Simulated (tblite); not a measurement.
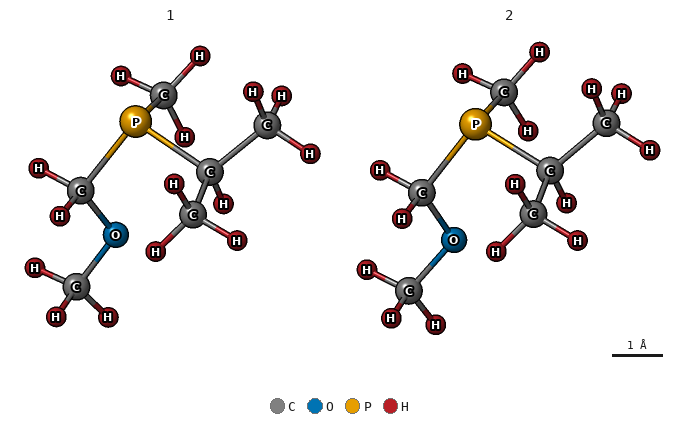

Two geometries of C6H15OP, drawn at one scale. One is the start of a relaxation, the other its converged end. The picture is a ball-and-stick view, seen from a free direction.

The calculation used GFN2-xTB geometry optimisation, gas phase (tblite). 

### Which one is relaxed?

Structure 1 is the relaxed one. After 58 geometry steps the energy has fallen by 2.30 kcal/mol. The largest move after the best rigid fit is that of an H atom, 0.28 Å. Largest moves by element: H 0.28 Å, C 0.16 Å, O 0.16 Å, P 0.07 Å. Among the contacts that change: C–O 1.435 → 1.404 Å, C–P 1.859 → 1.880 Å, C–P 1.835 → 1.851 Å, C–H 1.101 → 1.089 Å. Among the angles between lasting bonds that change: O–C–P 115.2° → 110.7°, C–P–C 101.5° → 98.8°, H–C–H 107.7° → 110.2°.

Run time: the GFN2-xTB geometry optimisation behind this (23 atoms in its input) took 0.47 s of wall time on one thread of Arm Neoverse V1, with a peak memory of 0.18 GiB. The host was shared with other jobs.
